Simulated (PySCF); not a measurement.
# C₃H₅BF₂: spin-spin couplings at several levels of theory

Aim: compute the spin-spin couplings of C₃H₅BF₂ (`FB(F)C1CC1`) at several levels, and see how far they spread and what each costs.

The runs use PySCF 2.14.0, with density-fitted response routines of our own; the level of theory stands in each step. All values are computed, except where a source is named. Atoms count from 0, in the outputs and in this text.

### Step 1. Starting geometry

11 atoms, charge 0, multiplicity 1; geometry from: GFN2-xTB. The atoms were then displaced at random by about 0.01 Å, so the start is not that level's minimum.

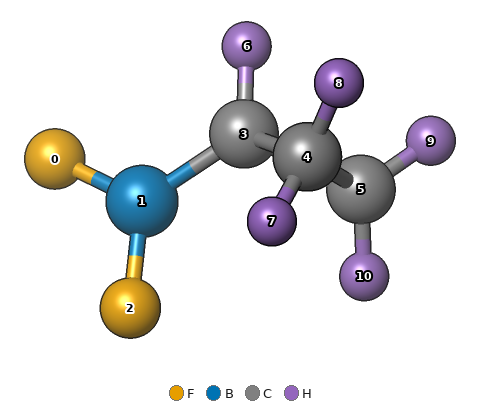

The starting geometry (fluorine amber, boron blue, carbon grey, hydrogen purple), atoms numbered; sticks join atoms by distance.

### Step 2. Relaxing the molecule at PBE0-D3(BJ)/def2-SVP

The job: settings as JSON, then the geometry in Å.

```
{"job": {"xc": "PBE0", "basis": "def2-SVP", "d3": "d3bj", "grid": 1, "shake": 0.01, "kind": "geom"}, "charge": 0, "multiplicity": 1}
F      2.323820    -1.421850     0.770930
B      1.460620    -0.688830     0.030950
F      1.917270    -0.373580    -1.170090
C      0.096800    -0.256180     0.520830
C     -0.525180     1.068850     0.078020
C     -1.095090    -0.170870    -0.464070
H     -0.199150    -0.575830     1.524780
H      0.095110     1.698010    -0.565260
H     -1.086970     1.632760     0.844770
H     -2.059270    -0.512100    -0.104790
H     -0.889850    -0.426220    -1.481730
```

On the command line:

```
> OMP_NUM_THREADS=1 python probes_run.py task.json out
```

The driver reads the jobs from task.json and runs them one after another.

The program printed:

```text
step   0  E = -341.35391848  max force = 0.028864
step   1  E = -341.35544511  max force = 0.011957
step   2  E = -341.35614416  max force = 0.005207
step   3  E = -341.35632341  max force = 0.001418
step   4  E = -341.35635540  max force = 0.001323
step   5  E = -341.35639724  max force = 0.000818
step   6  E = -341.35641940  max force = 0.000795
step   7  E = -341.35643231  max force = 0.001178
step   8  E = -341.35638777  max force = 0.001855
step   9  E = -341.35646540  max force = 0.001273
step  10  E = -341.35649862  max force = 0.000618
step  11  E = -341.35646748  max force = 0.003166
step  12  E = -341.35655988  max force = 0.001887
step  13  E = -341.35659400  max force = 0.000727
step  14  E = -341.35661016  max force = 0.000538
step  15  E = -341.35661367  max force = 0.000589
step  16  E = -341.35662108  max force = 0.000261
optimisation converged
```

Wall time 99 s (1 thread of Arm Neoverse N1, shared host); peak memory 0.46 GiB.

The steps of the relaxation: (the energy doesn't fall at every step)

| step | energy from step 0 (eV) | largest force component (eV/Å) |
| --- | --- | --- |
| 0 | 0.0000 | 1.4842 |
| 1 | -0.0415 | 0.6149 |
| 2 | -0.0606 | 0.2678 |
| 3 | -0.0654 | 0.0729 |
| 4 | -0.0663 | 0.0680 |
| 5 | -0.0675 | 0.0421 |
| 6 | -0.0681 | 0.0409 |
| 7 | -0.0684 | 0.0606 |
| 8 | -0.0672 | 0.0954 |
| 9 | -0.0693 | 0.0655 |
| 10 | -0.0702 | 0.0318 |
| 11 | -0.0694 | 0.1628 |
| 12 | -0.0719 | 0.0970 |
| 13 | -0.0728 | 0.0374 |
| 14 | -0.0732 | 0.0277 |
| 15 | -0.0733 | 0.0303 |
| 16 | -0.0735 | 0.0134 |

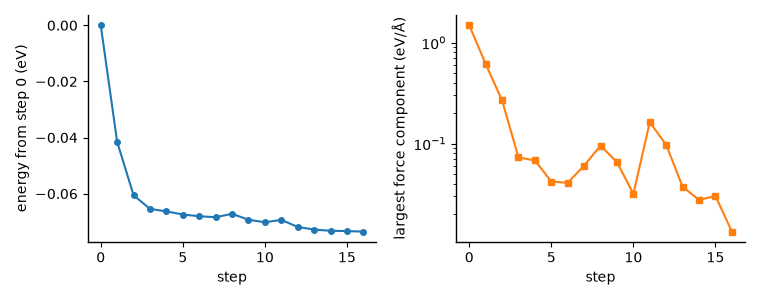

Energy and force, step by step.

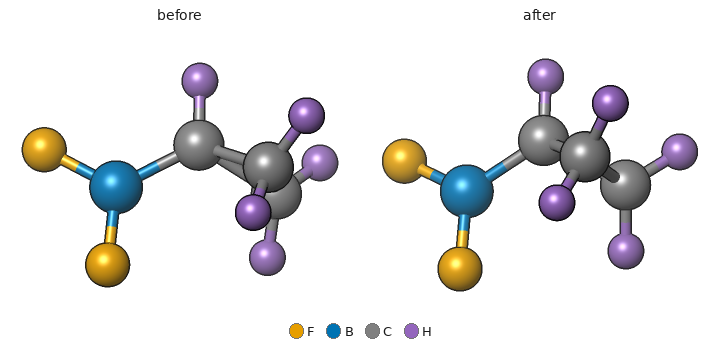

Before and after, at one scale.

Close pairs (by a distance rule), those that changed most:

| bond | before (Å) | after (Å) | change (Å) |
| --- | --- | --- | --- |
| F0–B1 | 1.353 | 1.321 | -0.031 |
| C3–C5 | 1.549 | 1.519 | -0.029 |
| B1–C3 | 1.512 | 1.537 | +0.025 |
| C5–H10 | 1.069 | 1.093 | +0.024 |
| C4–H8 | 1.105 | 1.093 | -0.013 |
| C4–C5 | 1.468 | 1.480 | +0.012 |
| C5–H9 | 1.084 | 1.093 | +0.009 |
| C3–C4 | 1.529 | 1.521 | -0.008 |

The final coordinates are the input of the step that follows.

| at the end point | value |
| --- | --- |
| point group (found at 0.08 Å tolerance) | Cs |
| rotational constants (GHz, main isotopes) | 6.955, 2.481, 2.130 |
| dipole moment (D) | 1.96 |

### Step 3. J couplings: LDA/pcJ-1

The job: settings as JSON, then the geometry in Å.

```
{"job": {"kind": "j", "xc": "LDA", "basis": "pcJ-1"}, "charge": 0, "multiplicity": 1}
F      1.727290    -2.156049     0.411206
B      1.127856    -1.128069    -0.163475
F      1.565440    -0.789858    -1.368697
C     -0.013078    -0.346563     0.508348
C     -0.094675     1.149473     0.245330
C     -1.088268     0.250571    -0.383527
H     -0.333992    -0.681271     1.498723
H      0.677911     1.592296    -0.389033
H     -0.410159     1.778591     1.081122
H     -2.109178     0.242235     0.006001
H     -1.011827     0.065101    -1.458276
```

Method: LDA/pcJ-1 indirect spin-spin coupling, non-relativistic, gas phase.

The program printed:

```text
coarse grid: 9616 points
cycle   1  E = -339.2253767548  dE =  5.474e-01  |g| = 7.008e-01  |ddm| = 2.732e+00
cycle   2  E = -339.0540433024  dE =  1.713e-01  |g| = 1.228e+00  |ddm| = 1.150e+00
cycle   3  E = -339.3176561825  dE = -2.636e-01  |g| = 7.739e-02  |ddm| = 7.304e-01
cycle   4  E = -339.3181097637  dE = -4.536e-04  |g| = 6.669e-02  |ddm| = 1.129e-01
cycle   5  E = -339.3190196195  dE = -9.099e-04  |g| = 1.267e-02  |ddm| = 5.236e-02
cycle   6  E = -339.3190534322  dE = -3.381e-05  |g| = 2.473e-03  |ddm| = 1.295e-02
cycle   7  E = -339.3190544886  dE = -1.056e-06  |g| = 9.463e-04  |ddm| = 2.617e-03
final grid: 94904 points
cycle   8  E = -339.3529297379  dE = -1.980e-04  |g| = 9.267e-03  |ddm| = 2.006e-02
cycle   9  E = -339.3529106191  dE =  1.912e-05  |g| = 1.389e-02  |ddm| = 1.056e-02
cycle  10  E = -339.3529394242  dE = -2.881e-05  |g| = 1.899e-03  |ddm| = 7.588e-03
cycle  11  E = -339.3529396750  dE = -2.508e-07  |g| = 1.180e-03  |ddm| = 1.469e-03
cycle  12  E = -339.3529399347  dE = -2.597e-07  |g| = 8.539e-05  |ddm| = 7.306e-04
cycle  13  E = -339.3529399355  dE = -8.075e-10  |g| = 4.700e-05  |ddm| = 7.331e-05
cycle  14  E = -339.3529399359  dE = -3.810e-10  |g| = 4.528e-06  |ddm| = 3.037e-05
converged SCF energy = -339.3529399359

Indirect spin-spin couplings (Hz)
  i      j    bonds     total        FC       PSO       DSO        SD
  0 F    1 B    1   -168.822  -116.923   -53.811     0.983     0.928
  0 F    2 F    2   -296.680   -36.588  -263.745    -0.976     4.629
  0 F    3 C    2     39.885    46.257    -6.851    -0.012     0.491
  0 F    4 C    3     -0.905    -0.128    -0.258    -0.261    -0.257
  0 F    5 C    3     -0.815    -0.090    -0.257    -0.267    -0.201
  0 F    6 H    3     -3.747    -1.588    -1.790    -0.049    -0.320
  0 F    8 H    4      0.209     0.326     1.171    -1.075    -0.213
  0 F    9 H    4      0.276     0.373     1.193    -1.088    -0.202
  1 B    2 F    1   -165.486  -115.135   -52.338     1.036     0.952
  1 B    3 C    1     86.229    87.725    -2.167     0.430     0.242
  1 B    4 C    2     -0.663    -0.509    -0.141     0.054    -0.066
  1 B    5 C    2     -0.628    -0.480    -0.138     0.052    -0.062
  1 B    6 H    2     -0.143     0.135    -0.329     0.052    -0.000
  1 B    7 H    3      4.774     4.840    -0.356     0.286     0.004
  1 B    8 H    3      3.017     2.995     0.386    -0.332    -0.032
  1 B    9 H    3      3.086     3.063     0.388    -0.334    -0.031
  1 B   10 H    3      4.811     4.885    -0.356     0.279     0.003
  2 F    3 C    2     26.620    33.621    -7.443    -0.020     0.461
  2 F    4 C    3     -0.888    -0.750     0.396     0.010    -0.544
  2 F    5 C    3     -0.838    -0.667     0.343     0.012    -0.526
  2 F    6 H    3     13.272    14.556     0.502    -1.861     0.075
  2 F    7 H    4     -0.338     0.088    -1.196     0.963    -0.192
  2 F    8 H    4     -0.297    -0.383     1.463    -1.291    -0.086
  2 F    9 H    4     -0.326    -0.395     1.435    -1.287    -0.079
  2 F   10 H    4     -0.366     0.101    -1.247     0.977    -0.196
  3 C    4 C    1      1.170     1.438    -0.470     0.202         -
  3 C    5 C    1      1.556     1.850    -0.496     0.202         -
  3 C    6 H    1    127.651   125.787     0.839     1.025         -
  3 C    7 H    2      0.622     0.418     0.429    -0.225         -
  3 C    8 H    2     -0.859    -1.010     0.399    -0.248         -
  3 C    9 H    2     -0.874    -1.021     0.395    -0.248         -
  3 C   10 H    2      0.581     0.379     0.427    -0.226         -
  4 C    5 C    1      8.575    10.172    -1.774     0.176         -
  4 C    6 H    2     -0.394    -0.569     0.443    -0.268         -
  4 C    7 H    1    134.978   133.550     0.569     0.858         -
  4 C    8 H    1    135.083   133.613     0.666     0.805         -
  4 C    9 H    2      0.092     0.160     0.301    -0.369         -
  4 C   10 H    2     -0.425    -0.373     0.274    -0.326         -
  5 C    6 H    2     -0.329    -0.501     0.442    -0.271         -
  5 C    7 H    2     -0.417    -0.366     0.275    -0.326         -
  5 C    8 H    2      0.089     0.156     0.302    -0.369         -
  5 C    9 H    1    134.795   133.316     0.672     0.806         -
  5 C   10 H    1    134.945   133.515     0.570     0.860         -
  6 H    7 H    3      5.183     5.194     2.574    -2.585         -
  6 H    8 H    3      8.313     8.356     0.073    -0.116         -
  6 H    9 H    3      8.282     8.326     0.078    -0.121         -
  6 H   10 H    3      5.254     5.264     2.581    -2.591         -
  7 H    8 H    2     -2.044    -2.198     2.992    -2.838         -
  7 H    9 H    3      5.422     5.499     2.669    -2.745         -
  7 H   10 H    3      8.170     8.247     0.121    -0.197         -
  8 H    9 H    3      7.545     7.655     0.346    -0.456         -
  8 H   10 H    3      5.435     5.512     2.668    -2.745         -
  9 H   10 H    2     -2.086    -2.240     2.990    -2.836         -
```

Run time: 23 s. Hardware: 1 thread of Arm Neoverse N1, shared host; peak memory 0.7 GiB.

A choice of the couplings up to four bonds, sorted by the number of bonds, with means over like pairs; isotopes 11B, 13C, 19F, 1H:

| pair | bonds | J (Hz) | Fermi contact (Hz) | dihedral (°) |
| --- | --- | --- | --- | --- |
| F0–B1 | 1 | -167.2 | -116.0 | – |
| C4–H7 | 1 | 135.0 | 133.5 | – |
| C4–H8 | 1 | 134.9 | 133.5 | – |
| C3–H6 | 1 | 127.7 | 125.8 | – |
| B1–C3 | 1 | 86.2 | 87.7 | – |
| C4–C5 | 1 | 8.6 | 10.2 | – |
| C3–C4 | 1 | 1.4 | 1.6 | – |
| F0–F2 | 2 | -296.7 | -36.6 | – |
| F0–C3 | 2 | 33.3 | 39.9 | – |
| H7–H8 | 2 | -2.1 | -2.2 | – |
| H6–H8 | 3 | 8.3 | 8.3 | 3 |
| H7–H10 | 3 | 8.2 | 8.2 | 0 |
| H8–H9 | 3 | 7.5 | 7.7 | 0 |
| H7–H9 | 3 | 5.4 | 5.5 | -146 |
| H6–H7 | 3 | 5.2 | 5.2 | 145 |
| B1–H7 | 3 | 4.8 | 4.9 | -1 |
| F0–H6 | 3 | 4.8 | 6.5 | – |
| B1–H8 | 3 | 3.1 | 3.0 | -143 |

Means hide unlike values in this fixed geometry: F0–H6 from -3.7 to 13.3 Hz. They hold only if the pairs exchange fast.

The spin-dipole term was solved for some atoms only; pairs without it lack that part.

Quadrupole couplings from the field gradients of the same density:

| atom | isotope | eQq/h (MHz) | η |
| --- | --- | --- | --- |
| B1 | 11B | 2.833 | 0.82 |

### Step 4. Indirect couplings: PBE/pcJ-1

Same as in step 3 but for these lines:

```diff
@@ -1,2 +1,2 @@
-{"job": {"kind": "j", "xc": "LDA", "basis": "pcJ-1"}, "charge": 0, "multiplicity": 1}
+{"job": {"kind": "j", "xc": "PBE", "basis": "pcJ-1"}, "charge": 0, "multiplicity": 1}
 F      1.727290    -2.156049     0.411206
```

Method: PBE/pcJ-1 indirect spin-spin coupling, non-relativistic, gas phase.

The program printed:

```text
coarse grid: 9616 points
cycle   1  E = -341.4387306205  dE =  5.835e-01  |g| = 7.186e-01  |ddm| = 2.722e+00
cycle   2  E = -341.2707825751  dE =  1.679e-01  |g| = 1.245e+00  |ddm| = 1.171e+00
cycle   3  E = -341.5332445942  dE = -2.625e-01  |g| = 8.105e-02  |ddm| = 7.348e-01
cycle   4  E = -341.5340937951  dE = -8.492e-04  |g| = 5.796e-02  |ddm| = 1.056e-01
cycle   5  E = -341.5347804179  dE = -6.866e-04  |g| = 1.069e-02  |ddm| = 4.585e-02
cycle   6  E = -341.5348047491  dE = -2.433e-05  |g| = 2.199e-03  |ddm| = 1.111e-02
cycle   7  E = -341.5348055918  dE = -8.427e-07  |g| = 8.719e-04  |ddm| = 2.464e-03
final grid: 94904 points
cycle   8  E = -341.5922512136  dE = -2.395e-04  |g| = 1.131e-02  |ddm| = 2.627e-02
cycle   9  E = -341.5921991460  dE =  5.207e-05  |g| = 1.827e-02  |ddm| = 2.229e-02
cycle  10  E = -341.5922817782  dE = -8.263e-05  |g| = 1.610e-03  |ddm| = 1.462e-02
cycle  11  E = -341.5922820257  dE = -2.475e-07  |g| = 1.082e-03  |ddm| = 1.682e-03
cycle  12  E = -341.5922821861  dE = -1.604e-07  |g| = 2.136e-04  |ddm| = 5.849e-04
cycle  13  E = -341.5922821937  dE = -7.599e-09  |g| = 6.773e-05  |ddm| = 2.001e-04
cycle  14  E = -341.5922821945  dE = -7.307e-10  |g| = 1.834e-05  |ddm| = 4.835e-05
converged SCF energy = -341.5922821945

Indirect spin-spin couplings (Hz)
  i      j    bonds     total        FC       PSO       DSO        SD
  0 F    1 B    1   -166.194  -115.904   -51.962     0.985     0.688
  0 F    2 F    2   -258.069    -7.221  -254.318    -0.975     4.445
  0 F    3 C    2     45.468    51.429    -6.434    -0.012     0.485
  0 F    4 C    3     -0.276     0.451    -0.219    -0.261    -0.247
  0 F    5 C    3     -0.144     0.526    -0.218    -0.266    -0.186
  0 F    6 H    3     -4.474    -2.363    -1.737    -0.050    -0.324
  0 F    7 H    4      0.212     0.708     0.467    -0.920    -0.042
  0 F    8 H    4      0.433     0.571     1.153    -1.075    -0.216
  0 F    9 H    4      0.512     0.628     1.175    -1.088    -0.204
  1 B    2 F    1   -163.178  -114.317   -50.617     1.037     0.718
  1 B    3 C    1    100.064   101.459    -2.061     0.429     0.237
  1 B    4 C    2     -1.146    -0.995    -0.130     0.054    -0.073
  1 B    5 C    2     -1.104    -0.961    -0.127     0.052    -0.069
  1 B    6 H    2     -0.807    -0.547    -0.314     0.050     0.005
  1 B    7 H    3      5.450     5.512    -0.354     0.286     0.006
  1 B    8 H    3      3.622     3.604     0.385    -0.332    -0.035
  1 B    9 H    3      3.702     3.682     0.388    -0.335    -0.033
  1 B   10 H    3      5.492     5.562    -0.354     0.279     0.004
  2 F    3 C    2     32.750    39.243    -6.862    -0.019     0.388
  2 F    4 C    3     -0.102     0.068     0.384     0.010    -0.565
  2 F    5 C    3     -0.077     0.122     0.334     0.013    -0.546
  2 F    6 H    3     15.533    16.769     0.556    -1.862     0.069
  2 F    7 H    4     -0.364     0.108    -1.228     0.963    -0.206
  2 F   10 H    4     -0.388     0.123    -1.279     0.977    -0.209
  3 C    4 C    1      5.734     6.018    -0.486     0.202         -
  3 C    5 C    1      6.186     6.494    -0.511     0.203         -
  3 C    6 H    1    149.977   148.135     0.819     1.023         -
  3 C    7 H    2     -0.077    -0.280     0.429    -0.225         -
  3 C    8 H    2     -1.974    -2.120     0.394    -0.248         -
  3 C    9 H    2     -2.003    -2.145     0.390    -0.248         -
  3 C   10 H    2     -0.141    -0.343     0.427    -0.226         -
  4 C    5 C    1     15.075    16.616    -1.718     0.177         -
  4 C    6 H    2     -1.467    -1.636     0.437    -0.268         -
  4 C    7 H    1    159.401   158.018     0.530     0.853         -
  4 C    8 H    1    158.795   157.363     0.631     0.801         -
  4 C    9 H    2     -0.972    -0.904     0.301    -0.368         -
  4 C   10 H    2     -1.507    -1.458     0.277    -0.326         -
  5 C    6 H    2     -1.390    -1.556     0.437    -0.271         -
  5 C    7 H    2     -1.495    -1.447     0.277    -0.326         -
  5 C    8 H    2     -0.968    -0.901     0.301    -0.369         -
  5 C    9 H    1    158.482   157.043     0.637     0.802         -
  5 C   10 H    1    159.378   157.993     0.531     0.855         -
  6 H    7 H    3      6.307     6.316     2.579    -2.588         -
  6 H    8 H    3      9.818     9.857     0.079    -0.118         -
  6 H    9 H    3      9.777     9.817     0.084    -0.123         -
  6 H   10 H    3      6.391     6.400     2.586    -2.594         -
  7 H    8 H    2     -3.587    -3.750     3.010    -2.847         -
  7 H    9 H    3      6.522     6.596     2.673    -2.748         -
  7 H   10 H    3      9.423     9.494     0.128    -0.199         -
  8 H    9 H    3      8.788     8.893     0.352    -0.457         -
  8 H   10 H    3      6.535     6.610     2.673    -2.747         -
  9 H   10 H    2     -3.643    -3.806     3.007    -2.845         -
```

Wall time 32 s (1 thread of Arm Neoverse N1, shared host); peak memory 0.75 GiB.

This run: J(F0,F2) -258.1 Hz, J(F0,B1) -164.7 Hz, J(C4,H7) 159.4 Hz (means over like pairs).

### Step 5. Spin-spin couplings: KT2/pcJ-1

Same as in step 4 but for these lines:

```diff
@@ -1,2 +1,2 @@
-{"job": {"kind": "j", "xc": "PBE", "basis": "pcJ-1"}, "charge": 0, "multiplicity": 1}
+{"job": {"kind": "j", "xc": "KT2", "basis": "pcJ-1"}, "charge": 0, "multiplicity": 1}
 F      1.727290    -2.156049     0.411206
```

Level: KT2/pcJ-1 indirect spin-spin coupling, non-relativistic, gas phase.

The program printed:

```text
coarse grid: 9616 points
cycle   1  E = -346.9458917603  dE =  6.346e-01  |g| = 8.982e-01  |ddm| = 2.711e+00
cycle   2  E = -346.6959605185  dE =  2.499e-01  |g| = 1.555e+00  |ddm| = 1.353e+00
cycle   3  E = -347.0729993269  dE = -3.770e-01  |g| = 1.174e-01  |ddm| = 8.957e-01
cycle   4  E = -347.0755163235  dE = -2.517e-03  |g| = 5.442e-02  |ddm| = 1.254e-01
cycle   5  E = -347.0761836429  dE = -6.673e-04  |g| = 9.044e-03  |ddm| = 4.771e-02
cycle   6  E = -347.0762004344  dE = -1.679e-05  |g| = 2.695e-03  |ddm| = 1.119e-02
cycle   7  E = -347.0762017860  dE = -1.352e-06  |g| = 1.082e-03  |ddm| = 3.687e-03
final grid: 94904 points
cycle   8  E = -347.1590271755  dE = -7.385e-04  |g| = 4.701e-02  |ddm| = 4.078e-02
cycle   9  E = -347.1583159089  dE =  7.113e-04  |g| = 8.178e-02  |ddm| = 6.307e-02
cycle  10  E = -347.1593303395  dE = -1.014e-03  |g| = 3.235e-03  |ddm| = 4.432e-02
cycle  11  E = -347.1593315191  dE = -1.180e-06  |g| = 1.804e-03  |ddm| = 3.409e-03
cycle  12  E = -347.1593322829  dE = -7.638e-07  |g| = 2.068e-04  |ddm| = 1.492e-03
cycle  13  E = -347.1593322922  dE = -9.293e-09  |g| = 7.773e-05  |ddm| = 2.802e-04
cycle  14  E = -347.1593322934  dE = -1.197e-09  |g| = 2.844e-05  |ddm| = 8.064e-05
cycle  15  E = -347.1593322936  dE = -1.987e-10  |g| = 4.847e-06  |ddm| = 2.287e-05
converged SCF energy = -347.1593322936

Indirect spin-spin couplings (Hz)
  i      j    bonds     total        FC       PSO       DSO        SD
  0 F    1 B    1   -201.070  -154.495   -48.265     0.983     0.707
  0 F    2 F    2   -286.197   -45.042  -248.740    -0.979     8.565
  0 F    3 C    2     36.947    42.705    -6.338    -0.012     0.592
  0 F    4 C    3     -1.094    -0.367    -0.228    -0.261    -0.238
  0 F    5 C    3     -0.996    -0.327    -0.231    -0.266    -0.171
  0 F    6 H    3     -6.161    -4.044    -1.657    -0.055    -0.405
  0 F    8 H    4      0.227     0.392     1.159    -1.078    -0.247
  0 F    9 H    4      0.305     0.447     1.182    -1.091    -0.233
  1 B    2 F    1   -195.431  -150.223   -46.986     1.036     0.742
  1 B    3 C    1     89.043    90.261    -1.889     0.429     0.243
  1 B    4 C    2     -1.292    -1.156    -0.120     0.054    -0.069
  1 B    5 C    2     -1.260    -1.130    -0.117     0.052    -0.065
  1 B    6 H    2     -0.790    -0.550    -0.291     0.048     0.003
  1 B    7 H    3      5.612     5.663    -0.347     0.286     0.011
  1 B    8 H    3      3.851     3.837     0.384    -0.333    -0.037
  1 B    9 H    3      3.938     3.922     0.386    -0.336    -0.035
  1 B   10 H    3      5.649     5.708    -0.346     0.278     0.009
  2 F    3 C    2     26.260    32.531    -6.705    -0.020     0.453
  2 F    4 C    3     -0.886    -0.796     0.476     0.010    -0.575
  2 F    5 C    3     -0.856    -0.738     0.426     0.012    -0.557
  2 F    6 H    3     16.848    17.989     0.606    -1.866     0.119
  2 F    7 H    4     -0.582    -0.179    -1.171     0.961    -0.193
  2 F    8 H    4     -0.269    -0.336     1.485    -1.296    -0.122
  2 F    9 H    4     -0.307    -0.358     1.458    -1.292    -0.114
  2 F   10 H    4     -0.609    -0.167    -1.219     0.974    -0.197
  3 C    4 C    1     -0.204     0.001    -0.408     0.202         -
  3 C    5 C    1      0.193     0.421    -0.430     0.202         -
  3 C    6 H    1    160.159   158.394     0.759     1.006         -
  3 C    7 H    2     -0.324    -0.530     0.434    -0.228         -
  3 C    8 H    2     -2.372    -2.522     0.401    -0.251         -
  3 C    9 H    2     -2.400    -2.546     0.397    -0.251         -
  3 C   10 H    2     -0.390    -0.594     0.432    -0.228         -
  4 C    5 C    1      7.771     9.159    -1.564     0.176         -
  4 C    6 H    2     -1.802    -1.979     0.447    -0.270         -
  4 C    7 H    1    170.745   169.419     0.489     0.837         -
  4 C    8 H    1    170.535   169.174     0.578     0.784         -
  4 C    9 H    2     -1.225    -1.166     0.313    -0.371         -
  4 C   10 H    2     -1.911    -1.872     0.288    -0.328         -
  5 C    6 H    2     -1.718    -1.891     0.447    -0.273         -
  5 C    7 H    2     -1.896    -1.856     0.289    -0.328         -
  5 C    8 H    2     -1.220    -1.162     0.313    -0.371         -
  5 C    9 H    1    170.181   168.812     0.583     0.785         -
  5 C   10 H    1    170.714   169.386     0.489     0.839         -
  6 H    7 H    3      8.084     8.094     2.588    -2.598         -
  6 H    8 H    3     12.074    12.107     0.096    -0.129         -
  6 H    9 H    3     12.015    12.049     0.100    -0.134         -
  6 H   10 H    3      8.193     8.203     2.595    -2.604         -
  7 H    8 H    2     -5.268    -5.422     3.029    -2.875         -
  7 H    9 H    3      8.447     8.524     2.681    -2.758         -
  7 H   10 H    3     11.466    11.534     0.142    -0.210         -
  8 H    9 H    3     10.604    10.706     0.366    -0.469         -
  8 H   10 H    3      8.465     8.541     2.681    -2.758         -
  9 H   10 H    2     -5.343    -5.497     3.027    -2.873         -
```

It took 35 s on 1 thread of Arm Neoverse N1, shared host; peak memory 0.75 GiB.

This run: J(F0,F2) -286.2 Hz, J(F0,B1) -198.3 Hz, J(C4,H7) 170.7 Hz (means over like pairs).

(Continued in part 2 of 3.)
